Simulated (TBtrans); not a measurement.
# Conductance against thickness: layers of ZrN(001) between W(100) leads

Runs of layers of ZrN(001) between W(100) leads, by PBE in SIESTA and TBtrans, DZP basis; each point is a run of its own. Spin–orbit coupling is left out. Both spins are treated alike.

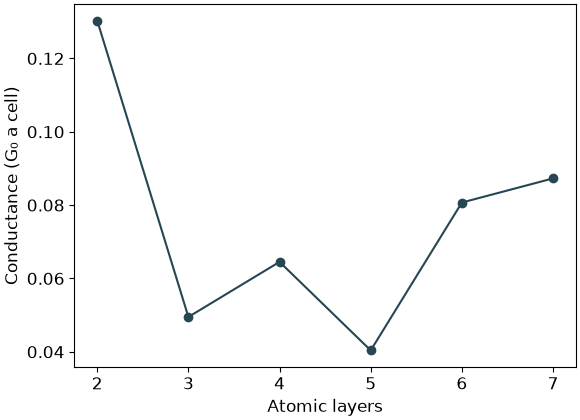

With two layers the conductance is 0.130 G₀ a cell, with seven it is 0.0873. It rises and falls from point to point rather than steadily; interference in the film and the limited mesh of k-points can both do that.

Unless a measurement is named, the values are calculated.

Wall times in the study that this comes from, which may hold more runs than are used here (TBtrans, transmission, PBE, k-mesh 8×8×2, basis DZP, transverse mesh 16×16), all on 4 MPI ranks of Arm Neoverse V1, shared host:

| formula | atoms | wall time |
| --- | --- | --- |
| ZrW6N | 16 | 82 s |
| Zr3W13N3 | 19 | 84 s |
| ZrW3N | 20 | 88 s |
| Zr5W13N5 | 23 | 93 s |
| ZrW2N | 24 | 95 s |
| Zr7W13N7 | 27 | 1.7 min |

Each time is that of one step. Some steps read the files of earlier runs, which need not all be listed here.
